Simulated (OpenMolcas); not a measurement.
# Single-point calculation, with input and output: BH$_{3}$S (charge +1) (part 1 of 2)

- system: BH$_{3}$S, charge +1, multiplicity 2
- method: MRCI/STO-3G (OpenMolcas 26.06)

The geometry is that of the parent species in another charge or spin state. The geometry comes from this level: PBE0-D4/def2-TZVP.

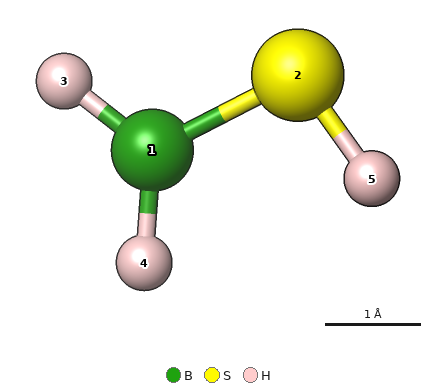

**Figure 1.** The structure as given in the input (ball-and-stick view, seen at a tilt; atoms are numbered from 1 in the order of the input).

The input:
```
&GATEWAY
 BasLib=$CurrDir
 Coord=coord.xyz
 Basis=STO-3G
 Group=NoSym

&SEWARD

&RASSCF
 FileOrb=$CurrDir/step2.RasOrb
 Spin=2
 Nactel=3 0 0
 Inactive=10
 Ras2=3
 OrbListing=Nothing
 OrbAppear=Compact

&MOTRA
 LumOrb
 Frozen=6

&GUGA
 Electrons=11
 Spin=2
 Inactive=4
 Active=3
 CIAll=1

&MRCI
 SDCI
```

File coord.xyz:
```
5

B     -0.392100    -0.421000     0.088100
S      0.161700     1.236900    -0.154300
H     -1.562900    -0.556400     0.264200
H      0.367100    -1.337600     0.074200
H      1.476100     1.004400    -0.313600
```

Machine: 1 thread of Intel Xeon (Granite Rapids), 32 GiB of memory available, shared host.

Command:
```bash
export MOLCAS_MEM=1860
pymolcas step5.inp > step5.log
```

Output:
```
--- Start Module: gateway ---

                                              &GATEWAY

                       available to each process: 1.9 GB of memory, 1 thread

 Basis Set     1 Label: B.STO-3G
 Basis set is read from library:.
 basistype.tbl is not found

 Basis Set     2 Label: S.STO-3G
 Basis set is read from library:.
 basistype.tbl is not found

 Basis Set     3 Label: H.STO-3G
 Basis set is read from library:.
 basistype.tbl is not found

++    Symmetry information:
      ---------------------

                    Character Table for C1

                             E
                    a        1  x, y, xy, Rz, z, xz, Ry, yz, Rx, I
--

++    Basis set information:
      ----------------------

      Basis set label: B.STO-3G.........

      Electronic valence basis set:
      ------------------
      Associated Effective Charge   5.000000 au
      Associated Actual Charge      5.000000 au
      Nuclear Model: Point charge

      Shell  nPrim  nBasis  Cartesian Spherical Contaminant
         s       6       2        X
         p       3       1        X

      Basis set label: S.STO-3G.........

      Electronic valence basis set:
      ------------------
      Associated Effective Charge  16.000000 au
      Associated Actual Charge     16.000000 au
      Nuclear Model: Point charge

      Shell  nPrim  nBasis  Cartesian Spherical Contaminant
         s       9       3        X
         p       6       2        X

      Basis set label: H.STO-3G.........

      Electronic valence basis set:
      ------------------
      Associated Effective Charge   1.000000 au
      Associated Actual Charge      1.000000 au
      Nuclear Model: Point charge

      Shell  nPrim  nBasis  Cartesian Spherical Contaminant
         s       3       1        X
--

++    Molecular structure info:
      -------------------------

                    ************************************************
                    **** Cartesian Coordinates / bohr, angstrom ****
                    ************************************************

     Center  Label                x              y              z                     x              y              z
        1      B1              -0.740962      -0.795575       0.166485             -0.392100      -0.421000       0.088100
        2      S2               0.305569       2.337402      -0.291585              0.161700       1.236900      -0.154300
        3      H3              -2.953453      -1.051444       0.499266             -1.562900      -0.556400       0.264200
        4      H4               0.693718      -2.527698       0.140218              0.367100      -1.337600       0.074200
        5      H5               2.789425       1.898041      -0.592618              1.476100       1.004400      -0.313600

                    ***************************************
                    *    InterNuclear Distances / bohr    *
                    ***************************************

               1 B1            2 S2            3 H3            4 H4            5 H5
    1 B1       0.000000
    2 S2       3.334756        0.000000
    3 H3       2.251961        4.767698        0.000000
    4 H4       2.249277        4.899624        3.950962        0.000000
    5 H5       4.505045        2.540315        6.547695        4.951383        0.000000

                    *******************************************
                    *    InterNuclear Distances / angstrom    *
                    *******************************************

               1 B1            2 S2            3 H3            4 H4            5 H5
    1 B1       0.000000
    2 S2       1.764677        0.000000
    3 H3       1.191687        2.522957        0.000000
    4 H4       1.190266        2.592769        2.090759        0.000000
    5 H5       2.383967        1.344277        3.464891        2.620159        0.000000

                    **************************************
                    *    Valence Bond Angles / degree    *
                    **************************************
                          Atom centers                 Phi
                      3 H3       1 B1       4 H4       122.74
--

            Nuclear Potential Energy             43.07054895 au

--- Stop Module: gateway /rc=_RC_ALL_IS_WELL_ ---

--- Start Module: seward ---

                                              &SEWARD

                       available to each process: 1.9 GB of memory, 1 thread

               SEWARD will generate:
                  Multipole Moment integrals up to order  2
                  Kinetic Energy integrals
                  Nuclear Attraction integrals (point charge)
                  One-Electron Hamiltonian integrals
                  Velocity integrals
                  Orbital angular momentum around (  0.0466   1.3972  -0.1618 )
                  Velocity quadrupole around (  0.0466   1.3972  -0.1618 )
                  Two-Electron Repulsion integrals

                   Integrals are discarded if absolute value <: 1.00E-14
                   Integral cutoff threshold is set to       <: 1.00E-16

            Nuclear Potential Energy             43.07054895 au

      Basis set specifications :
      Symmetry species         a
      Basis functions           17

--- Stop Module: seward /rc=_RC_ALL_IS_WELL_ ---

--- Start Module: rasscf ---

                                              &RASSCF

                       available to each process: 1.9 GB of memory, 1 thread

      Header of the ONEINT file:
      --------------------------

      OrdInt status: non-squared

      Cartesian coordinates in angstrom:
      -----------------------------------------------------
      No.  Label        X            Y            Z
      -----------------------------------------------------
       1   B1        -0.39210000  -0.42100000   0.08810000
       2   S2         0.16170000   1.23690000  -0.15430000
       3   H3        -1.56290000  -0.55640000   0.26420000
       4   H4         0.36710000  -1.33760000   0.07420000
       5   H5         1.47610000   1.00440000  -0.31360000
      -----------------------------------------------------
      Nuclear repulsion energy =   43.07054895

++    Wave function specifications:
      -----------------------------

      Number of closed shell electrons          20
      Number of electrons in active shells       3
      Max number of holes in RAS1 space          0
      Max nr of electrons in RAS3 space          0
      Number of inactive orbitals               10
      Number of active orbitals                  3
      Number of secondary orbitals               4
      Spin quantum number                      0.5
      State symmetry                             1
--

++    Orbital specifications:
      -----------------------

      Symmetry species                           1
                                                 a
      Frozen orbitals                            0
      Inactive orbitals                         10
      Active orbitals                            3
      RAS1 orbitals                              0
      RAS2 orbitals                              3
      RAS3 orbitals                              0
      Secondary orbitals                         4
      Deleted orbitals                           0
      Number of basis functions                 17
--

++    CI expansion specifications:
      ----------------------------

      Number of CSFs                             8
      Number of determinants                     9
      Number of root(s) required                 1
      Root chosen for geometry opt.              1
      CI root used                               1

      highest root included in the CI            1
      max. size of the explicit Hamiltonian      8
--

++    Optimization specifications:
      ----------------------------

      RASSCF algorithm: Conventional
      Maximum number of macro iterations       200
      Maximum number of SX iterations          100
      Threshold for RASSCF energy            1.000E-08
      Threshold for max MO rotation          1.000E-01
      Threshold for max BLB element          1.000E-04
      Level shift parameter                  5.000E-01
      Make Quasi-Newton update
--

      The MO-coefficients are taken from the file:
      step2.RasOrb
      Title: RASSCF average (pseudo-natural) orbitals

      Total molecular charge    1.00

      ************************************************************************************************************************
      *                                            Wave function control section                                             *
      ************************************************************************************************************************

                                         RASSCF iterations: Energy and convergence statistics
                                         ----------------------------------------------------

          iter iter root      energy       change     param      element    value   shift minimum  type update hh:mm:ss
 Nr of preliminary CI iterations:   1
        1   1    3    1  -419.03044537    0.00E+00   4.52E-05    8  16 1 -4.68E-06   0.30   0.00    SX    NO    0:00:00
        2   1    3    1  -419.03044537   -2.29E-10   3.36E-05   11  15 1  1.75E-06   0.30   0.00    SX    NO    0:00:00
        3   1    3    1  -419.03044537   -1.14E-10  -3.06E-05   10  13 1 -1.03E-06   0.30   0.00    SX    NO    0:00:00
        4   1    2    1  -419.03044537   -7.55E-11  -2.94E-05   10  13 1 -8.21E-07   0.30   0.00    SX    NO    0:00:00
      Convergence after  4 iterations
        5   1    2    1  -419.03044537   -5.81E-11  -2.94E-05   10  13 1 -6.55E-07   0.30   0.00    SX    NO    0:00:00

      ************************************************************************************************************************
                                                      Wave function printout:
                       occupation of active orbitals, and spin coupling of open shells (u,d: Spin up or down)
      ************************************************************************************************************************

      Note: transformation to natural orbitals
      has been made, which may change the order of the CSFs.

      printout of CI-coefficients larger than  0.05 for root  1
      energy=    -419.030445
      conf/sym  111     Coeff  Weight
             1  2u0   0.99796 0.99593
             8  0u2   0.06065 0.00368

      Natural orbitals and occupation numbers for root  1
      sym 1:   1.991866   1.000387   0.007747

      ************************************************************************************************************************
      *                                                    Final results                                                     *
      ************************************************************************************************************************

++    Final optimization conditions:
      ------------------------------

      Average CI energy                            -419.03044537
      RASSCF energy for state  1                   -419.03044537
      Super-CI energy                                -0.00000000
      RASSCF energy change                           -0.00000000
      Max change in MO coefficients              -4.662E-05
      Max non-diagonal density matrix element    -2.937E-05
      Maximum BLB matrix element                 -6.551E-07
      (orbital pair  10,  13 in symmetry   1)
      Norm of electronic gradient            1.212E-06
--

      Final state energy(ies):
      ------------------------

::    RASSCF root number  1 Total energy:   -419.03044537
      Von Neumann Entropy (Root   1) =  0.53680

      Mulliken population analysis for root number:  1
      -----------------------------------------------

++    Molecular charges:
      ------------------

      Mulliken charges per centre
      ---------------------------

                B1      S2      H3      H4      H5
      Total    4.8127 15.4081  0.9568  0.9592  0.8632

      N-E      0.1873  0.5919  0.0432  0.0408  0.1368

      Total electronic charge=   23.000000

      Total            charge=    1.000000
--

      Expectation values of various properties for root number:  1
      -----------------------------------------------------------

++    Molecular properties:
      ---------------------

      Charge (e):
                      =    1.0000
      Dipole Moment (debye):
      Origin of the operator (angstrom)=    0.0247    0.7394   -0.0856
                   X=  1.4769E+00               Y= -4.0857E-01               Z= -1.6438E-01           Total=  1.5412E+00
      Center of Charge (angstrom)
                     X=    0.33217137               Y=    0.65431265               Z=   -0.11983178
      Quadrupole Moment (debye*angstrom):
      Origin of the operator (angstrom)=    0.0247    0.7394   -0.0856
                  XX= -1.4588E+01              XY=  1.1252E+00              XZ= -1.7630E-01              YY= -1.6049E+01
                  YZ= -5.6300E-02              ZZ= -1.5019E+01
      In traceless form (debye*angstrom)
                  XX=  9.4595E-01              XY=  1.6878E+00              XZ= -2.6445E-01              YY= -1.2455E+00
                  YZ= -8.4450E-02              ZZ=  2.9956E-01
--

      Mulliken spin population analysis for root number:  1
      ---------------------------------------------------

++    Molecular charges:
      ------------------

      Mulliken spin population per centre
      ---------------------------

                B1      S2      H3      H4      H5
      Total    0.0427  0.9573  0.0000  0.0000  0.0000

      Total electronic spin=    1.000000
--

      Average orbitals are written to the RASORB file
      Natural orbitals for root   1 are written to the RASORB.1 file
      Spin density orbitals for root   1 are written to the SPDORB.1 file

--- Stop Module: rasscf /rc=_RC_ALL_IS_WELL_ ---

--- Start Module: motra ---

                                               &MOTRA

                       available to each process: 1.9 GB of memory, 1 thread

      *** WARNING: Default frozen orbitals is overwritten by user input.
      *** Default values:   6

      Header of the integral files:

      Header of MO coefficients source file:
      * RASSCF average (pseudo-natural) orbitals

      Cartesian coordinates in angstrom:
      -----------------------------------------------------
      No.  Label        X            Y            Z
      -----------------------------------------------------
       1   B1        -0.39210000  -0.42100000   0.08810000
       2   S2         0.16170000   1.23690000  -0.15430000
       3   H3        -1.56290000  -0.55640000   0.26420000
       4   H4         0.36710000  -1.33760000   0.07420000
       5   H5         1.47610000   1.00440000  -0.31360000
      -----------------------------------------------------
      Nuclear repulsion energy =   43.07054895

      Orbital specifications:
      -----------------------

      Symmetry species:              1
      Number of basis functions:    17
      Frozen orbitals:               6
      Deleted orbitals:              0
      Number of orbitals used:      11

       SYMMETRY  BASIS FUNCTIONS       ORBITALS      INTEGRALS   CPU(SEC)  I/O(SEC)
        1 1 1 1   17  17  17  17    11  11  11  11        2211       0.00      0.00

       TOTAL CPU TIME(SEC)    0.00TOTAL I/O TIME(SEC)    0.00

--- Stop Module: motra /rc=_RC_ALL_IS_WELL_ ---

--- Start Module: guga ---

                                               &GUGA

                       available to each process: 1.9 GB of memory, 1 thread
```

Run time: the OpenMolcas run behind this (5 atoms in its input) took 1.2 s (wall time) on one thread of Intel Xeon 6975P-C (Granite Rapids). The machine was shared, so the time is rough.
